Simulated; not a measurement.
# 77SiO₂–13Al₂O₃–5Na₂O–5K₂O (mol %) glass: distribution of bond angles

A 77SiO₂–13Al₂O₃–5Na₂O–5K₂O (mol %) glass at 2.60 g/cm³. 127 atoms were melted at 4000 K with the pair potential of Pedone and co-workers (2006) and cooled to 300 K at 500 K/ps. After that cell and atoms were relaxed with r²SCAN.

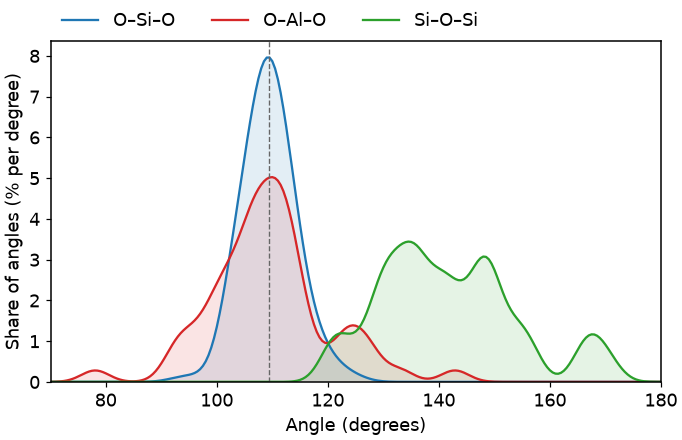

The O–Si–O angles average 109.4° with a standard deviation of 4.7°; every Si atom has four neighbours, and a regular tetrahedron has 109.5° (dashed). The O–Al–O angles average 109.4° with a standard deviation of 10.7°; 9 of the 10 Al atoms have four neighbours and 1 three, counted to 2.4 Å. The Si–O–Si angles average 141.7° with a standard deviation of 12.3°. The curves are smoothed by 2.5°.

Values given without a source come from calculations.

Run time: 22 min on 4 threads of Arm Neoverse N1, shared host (cell relaxation, r2SCAN, K4Na4Al10Si30O79, 127 atoms, k-mesh 1×1×1, cutoff 500 eV).
